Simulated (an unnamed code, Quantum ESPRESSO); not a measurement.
# Evanescent states of InP, zinc blende type, lattice constant set to 5.9 Å, part 2 of 3

Wanted: the complex band structure of InP, zinc blende type, lattice constant set to 5.9 Å, as for a tunnel barrier.

Quantum ESPRESSO 7.5; plane-wave DFT, PBEsol, GBRV ultrasoft pseudopotentials; cross-check by the unnamed code with PAW datasets.

So far. Step 2 (Ground state): The run needed 10 iterations to bring the estimated error under 1e-09 Ry.

## 3. Complex band structure

Level of this step: complex band structure by pwcond; plane-wave DFT, PBEsol, GBRV ultrasoft pseudopotentials (Quantum ESPRESSO).

ikind = 0 solves one period of the crystal for all kz, real and complex, at each energy and k across. ewind and epsproj trim the two-dimensional plane-wave basis; nz1 sets the subslabs.

cbs.in reads:

```
&inputcond
  outdir = './out'
  prefixl = 'scf'
  band_file = 'cbs'
  ikind = 0
  ewind = 4.0
  epsproj = 1e-05
  nz1 = 7
  energy0 = 4.48
  denergy = -0.16
/
4
  0.00000000 0.00000000 1.00000000
  0.50000000 0.00000000 1.00000000
  0.50000000 0.50000000 1.00000000
  0.25000000 0.00000000 1.00000000
41
```

Started as:

```bash
$ OMP_NUM_THREADS=1 mpirun -n 2 pwcond.x -in cbs.in > cbs.out
```

Log:

```text
[banner, memory and clock lines left out]
Program PWCOND v.7.5 starts

          URL

     ./out/scf.save/

     IMPORTANT: XC functional enforced from input :
     Exchange-correlation= PBESOL
                           (   1   4  10   8   0   0   0)
     Any further DFT definition will be discarded
     Please, verify this is what you really want

     Reading collected, re-writing distributed wavefunctions

===== INPUT FILE containing the left lead =====

     GEOMETRY:

     lattice parameter (alat)  =       7.8838  a.u.
     the volume                =     692.9831 (a.u.)^3
     the cross section         =      62.1544 (a.u.)^2
     l of the unit cell        =       1.4142 (alat)
     number of atoms/cell      =            4
     number of atomic types    =            2

     crystal axes: (cart. coord. in units of alat)
               a(1) = (  1.0000  0.0000  0.0000 )
               a(2) = (  0.0000  1.0000  0.0000 )
               a(3) = (  0.0000  0.0000  1.4142 )

   Cartesian axes

     site n.     atom                  positions (alat units)
          1        In     tau(  1)=(  0.0000  0.0000  1.4142  )
          2        P      tau(  2)=(  0.5000  0.0000  0.3536  )
          3        In     tau(  3)=(  0.5000  0.5000  0.7071  )
          4        P      tau(  4)=(  0.0000  0.5000  1.0607  )

     nr1s                      =           32
     nr2s                      =           32
     nr3s                      =           45
     nr1sx                     =           32
     nr2sx                     =           32
     nr3sx                     =           45
     nr1                       =           36
     nr2                       =           36
     nr3                       =           54
     nr1x                      =           36
     nr2x                      =           36
     nr3x                      =           54

 _______________________________
  Radii of nonlocal spheres:

     type       ibeta     ang. mom.          radius (alat units)
       In         1         0                    0.3068
       In         2         0                    0.3068
       In         3         1                    0.3068
       In         4         1                    0.3068
       In         5         2                    0.3068
       In         6         2                    0.3068
       P          1         0                    0.1909
       P          2         0                    0.1909
       P          3         1                    0.1909
       P          4         1                    0.1909
       P          5         2                    0.1909
       P          6         2                    0.1909
----- General information -----

----- Complex band structure calculation -----

     nrx                       =           32
     nry                       =           32
     nz1                       =            7

     energy0               =         4.5E+00
     denergy               =        -1.6E-01
     nenergy               =         41
     ecut2d                =         4.0E+01
     ewind                 =         4.0E+00
     epsproj               =         1.0E-05

     number of k_|| points=    4
                       cryst. coord.
        k(    1) = (   0.0000000   0.0000000), wk =   0.2500000
        k(    2) = (   0.5000000   0.0000000), wk =   0.2500000
        k(    3) = (   0.5000000   0.5000000), wk =   0.2500000
        k(    4) = (   0.2500000   0.0000000), wk =   0.2500000
----- Information about left lead -----

     nocros                   =           18
     noins                    =           54
     norb                     =           90
     norbf                    =           90
     nrz                      =           45

      iorb      type   ibeta   ang. mom.   m       position (alat)
        1        1       1        0        1   taunew(   1)=(  0.0000  0.0000  0.0000)
        2        1       2        0        1   taunew(   2)=(  0.0000  0.0000  0.0000)
        3        1       3        1        1   taunew(   3)=(  0.0000  0.0000  0.0000)
        4        1       3        1        2   taunew(   4)=(  0.0000  0.0000  0.0000)
        5        1       3        1        3   taunew(   5)=(  0.0000  0.0000  0.0000)
        6        1       4        1        1   taunew(   6)=(  0.0000  0.0000  0.0000)
        7        1       4        1        2   taunew(   7)=(  0.0000  0.0000  0.0000)
        8        1       4        1        3   taunew(   8)=(  0.0000  0.0000  0.0000)
        9        1       5        2        1   taunew(   9)=(  0.0000  0.0000  0.0000)
       10        1       5        2        2   taunew(  10)=(  0.0000  0.0000  0.0000)
       11        1       5        2        3   taunew(  11)=(  0.0000  0.0000  0.0000)
       12        1       5        2        4   taunew(  12)=(  0.0000  0.0000  0.0000)
       13        1       5        2        5   taunew(  13)=(  0.0000  0.0000  0.0000)
       14        1       6        2        1   taunew(  14)=(  0.0000  0.0000  0.0000)
       15        1       6        2        2   taunew(  15)=(  0.0000  0.0000  0.0000)
       16        1       6        2        3   taunew(  16)=(  0.0000  0.0000  0.0000)
       17        1       6        2        4   taunew(  17)=(  0.0000  0.0000  0.0000)
       18        1       6        2        5   taunew(  18)=(  0.0000  0.0000  0.0000)
       19        2       1        0        1   taunew(  19)=(  0.5000  0.0000  0.3536)
       20        2       2        0        1   taunew(  20)=(  0.5000  0.0000  0.3536)
       21        2       3        1        1   taunew(  21)=(  0.5000  0.0000  0.3536)
       22        2       3        1        2   taunew(  22)=(  0.5000  0.0000  0.3536)
       23        2       3        1        3   taunew(  23)=(  0.5000  0.0000  0.3536)
       24        2       4        1        1   taunew(  24)=(  0.5000  0.0000  0.3536)
       25        2       4        1        2   taunew(  25)=(  0.5000  0.0000  0.3536)
       26        2       4        1        3   taunew(  26)=(  0.5000  0.0000  0.3536)
       27        2       5        2        1   taunew(  27)=(  0.5000  0.0000  0.3536)
       28        2       5        2        2   taunew(  28)=(  0.5000  0.0000  0.3536)
       29        2       5        2        3   taunew(  29)=(  0.5000  0.0000  0.3536)
       30        2       5        2        4   taunew(  30)=(  0.5000  0.0000  0.3536)
       31        2       5        2        5   taunew(  31)=(  0.5000  0.0000  0.3536)
       32        2       6        2        1   taunew(  32)=(  0.5000  0.0000  0.3536)
       33        2       6        2        2   taunew(  33)=(  0.5000  0.0000  0.3536)
       34        2       6        2        3   taunew(  34)=(  0.5000  0.0000  0.3536)
       35        2       6        2        4   taunew(  35)=(  0.5000  0.0000  0.3536)
       36        2       6        2        5   taunew(  36)=(  0.5000  0.0000  0.3536)
       37        1       1        0        1   taunew(  37)=(  0.5000  0.5000  0.7071)
       38        1       2        0        1   taunew(  38)=(  0.5000  0.5000  0.7071)
       39        1       3        1        1   taunew(  39)=(  0.5000  0.5000  0.7071)
       40        1       3        1        2   taunew(  40)=(  0.5000  0.5000  0.7071)
       41        1       3        1        3   taunew(  41)=(  0.5000  0.5000  0.7071)
       42        1       4        1        1   taunew(  42)=(  0.5000  0.5000  0.7071)
       43        1       4        1        2   taunew(  43)=(  0.5000  0.5000  0.7071)
       44        1       4        1        3   taunew(  44)=(  0.5000  0.5000  0.7071)
       45        1       5        2        1   taunew(  45)=(  0.5000  0.5000  0.7071)
       46        1       5        2        2   taunew(  46)=(  0.5000  0.5000  0.7071)
       47        1       5        2        3   taunew(  47)=(  0.5000  0.5000  0.7071)
       48        1       5        2        4   taunew(  48)=(  0.5000  0.5000  0.7071)
       49        1       5        2        5   taunew(  49)=(  0.5000  0.5000  0.7071)
       50        1       6        2        1   taunew(  50)=(  0.5000  0.5000  0.7071)
       51        1       6        2        2   taunew(  51)=(  0.5000  0.5000  0.7071)
       52        1       6        2        3   taunew(  52)=(  0.5000  0.5000  0.7071)
       53        1       6        2        4   taunew(  53)=(  0.5000  0.5000  0.7071)
       54        1       6        2        5   taunew(  54)=(  0.5000  0.5000  0.7071)
       55        2       1        0        1   taunew(  55)=(  0.0000  0.5000  1.0607)
       56        2       2        0        1   taunew(  56)=(  0.0000  0.5000  1.0607)
       57        2       3        1        1   taunew(  57)=(  0.0000  0.5000  1.0607)
       58        2       3        1        2   taunew(  58)=(  0.0000  0.5000  1.0607)
       59        2       3        1        3   taunew(  59)=(  0.0000  0.5000  1.0607)
       60        2       4        1        1   taunew(  60)=(  0.0000  0.5000  1.0607)
       61        2       4        1        2   taunew(  61)=(  0.0000  0.5000  1.0607)
       62        2       4        1        3   taunew(  62)=(  0.0000  0.5000  1.0607)
       63        2       5        2        1   taunew(  63)=(  0.0000  0.5000  1.0607)
       64        2       5        2        2   taunew(  64)=(  0.0000  0.5000  1.0607)
       65        2       5        2        3   taunew(  65)=(  0.0000  0.5000  1.0607)
       66        2       5        2        4   taunew(  66)=(  0.0000  0.5000  1.0607)
       67        2       5        2        5   taunew(  67)=(  0.0000  0.5000  1.0607)
       68        2       6        2        1   taunew(  68)=(  0.0000  0.5000  1.0607)
       69        2       6        2        2   taunew(  69)=(  0.0000  0.5000  1.0607)
       70        2       6        2        3   taunew(  70)=(  0.0000  0.5000  1.0607)
       71        2       6        2        4   taunew(  71)=(  0.0000  0.5000  1.0607)
       72        2       6        2        5   taunew(  72)=(  0.0000  0.5000  1.0607)
       73        1       1        0        1   taunew(  73)=(  0.0000  0.0000  1.4142)
       74        1       2        0        1   taunew(  74)=(  0.0000  0.0000  1.4142)
       75        1       3        1        1   taunew(  75)=(  0.0000  0.0000  1.4142)
       76        1       3        1        2   taunew(  76)=(  0.0000  0.0000  1.4142)
       77        1       3        1        3   taunew(  77)=(  0.0000  0.0000  1.4142)
       78        1       4        1        1   taunew(  78)=(  0.0000  0.0000  1.4142)
       79        1       4        1        2   taunew(  79)=(  0.0000  0.0000  1.4142)
       80        1       4        1        3   taunew(  80)=(  0.0000  0.0000  1.4142)
       81        1       5        2        1   taunew(  81)=(  0.0000  0.0000  1.4142)
       82        1       5        2        2   taunew(  82)=(  0.0000  0.0000  1.4142)
       83        1       5        2        3   taunew(  83)=(  0.0000  0.0000  1.4142)
       84        1       5        2        4   taunew(  84)=(  0.0000  0.0000  1.4142)
       85        1       5        2        5   taunew(  85)=(  0.0000  0.0000  1.4142)
       86        1       6        2        1   taunew(  86)=(  0.0000  0.0000  1.4142)
       87        1       6        2        2   taunew(  87)=(  0.0000  0.0000  1.4142)
       88        1       6        2        3   taunew(  88)=(  0.0000  0.0000  1.4142)
       89        1       6        2        4   taunew(  89)=(  0.0000  0.0000  1.4142)
       90        1       6        2        5   taunew(  90)=(  0.0000  0.0000  1.4142)
 ngper, shell number =          193          29
 ngper, n2d =          193         193
---  E-Ef =    4.4800000  k =    0.0000000   0.0000000
---  ie =          1  ik =          1
 Nchannels of the left tip =            2
 Right moving states:
   k1(2pi/a)   k2(2pi/a)   E-Ef (eV)
   0.2003984   0.0000000   4.4800000
   0.2003984   0.0000000   4.4800000
 Left moving states:
   k1(2pi/a)   k2(2pi/a)   E-Ef (eV)
  -0.2003984  -0.0000000   4.4800000
  -0.2003984  -0.0000000   4.4800000

---  E-Ef =    4.3200000  k =    0.0000000   0.0000000
---  ie =          2  ik =          1
 Nchannels of the left tip =            2
 Right moving states:
   k1(2pi/a)   k2(2pi/a)   E-Ef (eV)
   0.1613187   0.0000000   4.3200000
   0.1613187   0.0000000   4.3200000
 Left moving states:
   k1(2pi/a)   k2(2pi/a)   E-Ef (eV)
  -0.1613187   0.0000000   4.3200000
  -0.1613187   0.0000000   4.3200000
[... further energies and points left out ...]
---  E-Ef =   -1.7600000  k =    0.2500000   0.0000000
---  ie =         40  ik =          4
 Nchannels of the left tip =            2
 Right moving states:
   k1(2pi/a)   k2(2pi/a)   E-Ef (eV)
   0.2239349   0.0000000  -1.7600000
   0.4369203   0.0000000  -1.7600000
 Left moving states:
   k1(2pi/a)   k2(2pi/a)   E-Ef (eV)
  -0.2239349   0.0000000  -1.7600000
  -0.4369203   0.0000000  -1.7600000

---  E-Ef =   -1.9200000  k =    0.2500000   0.0000000
---  ie =         41  ik =          4
 Nchannels of the left tip =            1
 Right moving states:
   k1(2pi/a)   k2(2pi/a)   E-Ef (eV)
   0.4075199   0.0000000  -1.9200000
 Left moving states:
   k1(2pi/a)   k2(2pi/a)   E-Ef (eV)
  -0.4075199   0.0000000  -1.9200000

Note: The following floating-point exceptions are signalling: IEEE_UNDERFLOW_FLAG
Note: The following floating-point exceptions are signalling: IEEE_UNDERFLOW_FLAG
```

Read from the output:

| Quantity | Value |
| --- | --- |
| peak of the smallest κ at the zone centre | 0.033 Å⁻¹ |
| peak of the smallest κ at (1/2, 0) | 0.168 Å⁻¹ |
| peak of the smallest κ at (1/4, 0) | 0.17 Å⁻¹ |

K across = (0, 0) in the cell's reciprocal vectors; values within 0.0025 1/Å of each other count once, columns are sorted by size at each energy, a dash where no further value was kept. The Im kz of the slowest decaying states by energy, zero at the highest filled level of the SCF mesh:

| energy (eV) | decay 1 (Å⁻¹) | decay 2 (Å⁻¹) | decay 3 (Å⁻¹) |
| --- | --- | --- | --- |
| -1.92 | 0.978 | 1.46 | 1.94 |
| -1.44 | 0.907 | 1.43 | 2.02 |
| -0.96 | 0.834 | 1.40 | 2.02 |
| -0.48 | 0.756 | 1.37 | 2.01 |
| 0.00 | 0.006 | 0.011 | 0.672 |
| 0.48 | 0.006 | 0.213 | 0.577 |
| 0.96 | 0.273 | 0.463 | 1.26 |
| 1.60 | 0.214 | 0.304 | 1.21 |
| 2.08 | 0.118 | 0.305 | 1.18 |
| 2.56 | 0.289 | 1.14 | 1.78 |
| 3.04 | 0.068 | 0.254 | 1.10 |
| 3.52 | 0.181 | 0.191 | 1.05 |
| 4.00 | 0.014 | 0.22 | 1.01 |
| 4.48 | 0.179 | 0.235 | 0.972 |

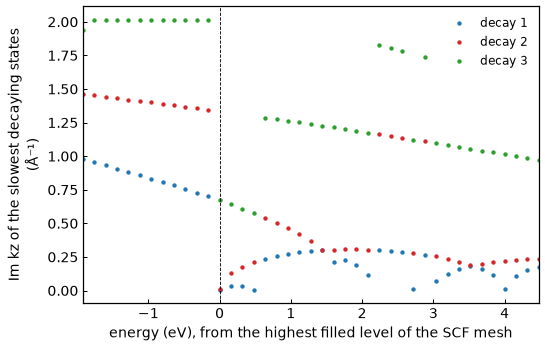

Im kz of the slowest decaying states against energy.

K across = (0, 0) in the cell's reciprocal vectors. The Re kz of states that move upwards by energy, zero at the highest filled level of the SCF mesh:

| energy (eV) | channel 1 (Å⁻¹) | channel 2 (Å⁻¹) | channel 3 (Å⁻¹) |
| --- | --- | --- | --- |
| -1.92 | -0.313 | 0.336 | 0.336 |
| -1.44 | -0.242 | 0.518 | 0.518 |
| -0.96 | -0.400 | -0.400 | -0.171 |
| -0.48 | -0.256 | -0.256 | -0.0982 |
| 0.00 | - | - | - |
| 0.48 | - | - | - |
| 0.96 | 0.0987 | - | - |
| 1.60 | 0.198 | - | - |
| 2.08 | 0.277 | 0.418 | - |
| 2.56 | -0.475 | 0.282 | 0.371 |
| 3.04 | -0.347 | - | - |
| 3.52 | -0.219 | - | - |
| 4.00 | 0.0166 | 0.0166 | - |
| 4.48 | 0.213 | 0.213 | - |

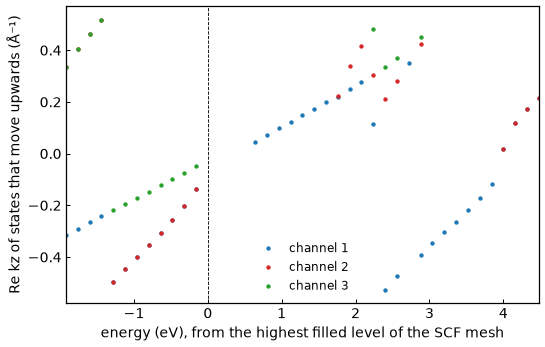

Re kz of states that move upwards against energy.

K across = (1/2, 0) in the cell's reciprocal vectors; values within 0.0025 1/Å of each other count once, columns are sorted by size at each energy, a dash where no further value was kept. Im kz of the slowest decaying states against energy, zero at the highest filled level of the SCF mesh:

| energy (eV) | decay 1 (Å⁻¹) | decay 2 (Å⁻¹) | decay 3 (Å⁻¹) |
| --- | --- | --- | --- |
| -1.92 | 0.795 | 1.21 | 1.85 |
| -1.60 | 0.697 | 1.16 | 1.84 |
| -1.12 | 0.393 | 1.10 | 1.82 |
| -0.80 | 0.087 | 0.431 | 1.05 |
| -0.48 | 0.137 | 0.571 | 1.01 |
| 0.00 | 0.166 | 0.638 | 0.942 |
| 0.32 | 0.167 | 0.655 | 0.896 |
| 0.64 | 0.155 | 0.659 | 0.85 |
| 1.12 | 0.1 | 0.652 | 0.778 |
| 1.44 | 0.64 | 0.728 | 1.65 |
| 1.92 | 0.612 | 0.648 | 1.61 |
| 2.24 | 0.588 | 1.58 | 1.71 |
| 2.56 | 0.525 | 0.56 | 1.56 |
| 3.04 | 0.142 | 0.397 | 0.508 |
| 3.36 | 0.27 | 0.466 | 1.49 |
| 3.68 | 0.248 | 0.415 | 1.46 |
| 4.16 | 0.177 | 0.315 | 1.41 |
| 4.48 | 0.022 | 0.213 | 1.38 |

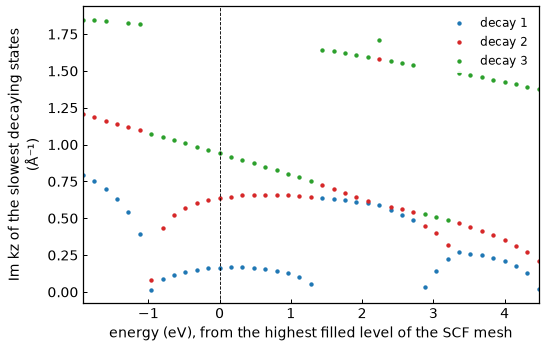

Im kz of the slowest decaying states, plotted against energy.

K across = (1/2, 1/2) in the cell's reciprocal vectors; values within 0.0025 1/Å of each other count once, columns are sorted by size at each energy, a dash where no further value was kept. Table of Im kz of the slowest decaying states by energy, zero at the highest filled level of the SCF mesh:

| energy (eV) | decay 1 (Å⁻¹) | decay 2 (Å⁻¹) | decay 3 (Å⁻¹) |
| --- | --- | --- | --- |
| -1.92 | 0.212 | 0.217 | 1.64 |
| -1.60 | 0.26 | 0.27 | 1.62 |
| -1.12 | 0.292 | 0.309 | 1.60 |
| -0.80 | 0.299 | 0.322 | 1.58 |
| -0.48 | 0.298 | 0.326 | 1.57 |
| 0.00 | 0.283 | 0.32 | 1.54 |
| 0.32 | 0.265 | 0.309 | 1.53 |
| 0.64 | 0.24 | 0.292 | 1.51 |
| 1.12 | 0.184 | 0.255 | 1.48 |
| 1.44 | 0.122 | 0.219 | 1.47 |
| 1.92 | 0.133 | 1.44 | 1.61 |
| 2.24 | 1.42 | 1.59 | 1.78 |
| 2.56 | 1.40 | 1.56 | 1.77 |
| 3.04 | 1.37 | 1.52 | 1.75 |
| 3.36 | 1.35 | 1.5 | 1.73 |
| 3.68 | 1.33 | 1.47 | 1.72 |
| 4.16 | 1.29 | 1.43 | 1.70 |
| 4.48 | 0.057 | 0.076 | 1.27 |

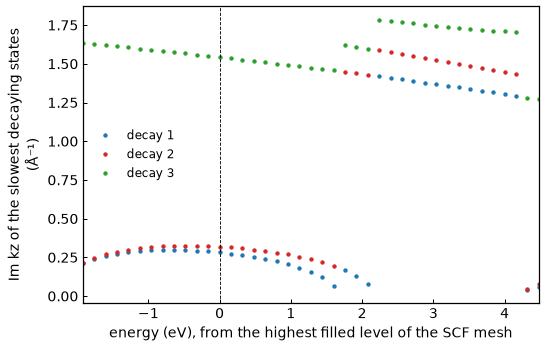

Im kz of the slowest decaying states, plotted against energy.

K across = (1/4, 0) in the cell's reciprocal vectors; values within 0.0025 1/Å of each other count once, columns are sorted by size at each energy, a dash where no further value was kept. Table of Im kz of the slowest decaying states by energy, zero at the highest filled level of the SCF mesh:

| energy (eV) | decay 1 (Å⁻¹) | decay 2 (Å⁻¹) | decay 3 (Å⁻¹) |
| --- | --- | --- | --- |
| -1.92 | 0.023 | 0.133 | 1.06 |
| -1.44 | 0.117 | 0.982 | 1.27 |
| -0.96 | 0.905 | 1.23 | 1.28 |
| -0.48 | 0.063 | 0.828 | 1.18 |
| 0.00 | 0.149 | 0.208 | 0.749 |
| 0.48 | 0.17 | 0.335 | 0.664 |
| 0.96 | 0.158 | 0.402 | 0.571 |
| 1.60 | 0.04 | 0.417 | 0.45 |
| 2.08 | 0.227 | 0.467 | 0.858 |
| 2.56 | 0.058 | 0.122 | 0.47 |
| 3.04 | 0.144 | 0.176 | 0.455 |
| 3.52 | 0.127 | 0.179 | 0.41 |
| 4.00 | 0.037 | 0.106 | 0.304 |
| 4.48 | 0.208 | 0.534 | 0.612 |

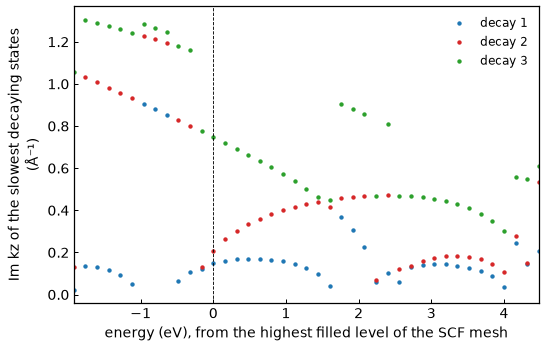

Im kz of the slowest decaying states, plotted against energy.

(Part 2 of 3 ends here.)

[Logs are printed without paths, hosts, clocks, repeated set-up lines and the standing remarks that a program may print on its own settings, such as how far it seeks lower states.]

[Hosts, paths, dates, database ids (printed as entryN), source tags and the programs' standing remarks are cut or masked in the printed files.]

[Maps of the electrostatic potential energy from the unnamed code leave out the sawtooth potential of an applied field or a dipole correction, so their vacuum need not be flat; planar profiles and work functions include it.]
